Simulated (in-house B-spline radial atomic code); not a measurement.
The Pu⁷⁺ ion; electrons: [Xe] 4f14 5d10 5f3 6s2 6p3 6d1 (open shells shared over both j by 2j + 1). The calculation used an in-house B-spline radial code at this level: Dirac-Hartree-Fock, average of configuration, Fermi nucleus, basis-set limit.

Wanted: the electron density ρ(r) on a logarithmic scale.

The density falls from 5.0×10⁶ electrons/bohr³ at the inner end (r = 0.00021 bohr) to 0.001 at r = 3.22 bohr, a common measure of the size of an atom or ion. The steps in the slope mark the shells; the radial density has its minima at 0.018, 0.072 and 0.20 bohr.

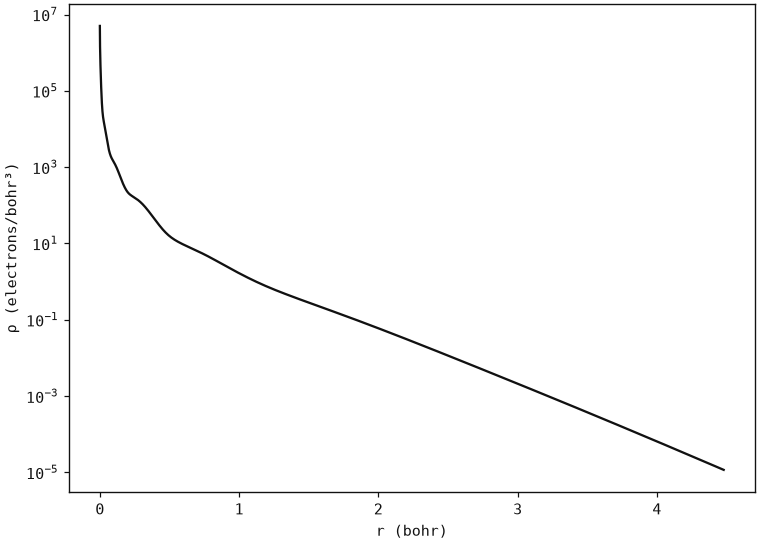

The calculation behind this took 1.4 s of wall time on one thread (processor not recorded).
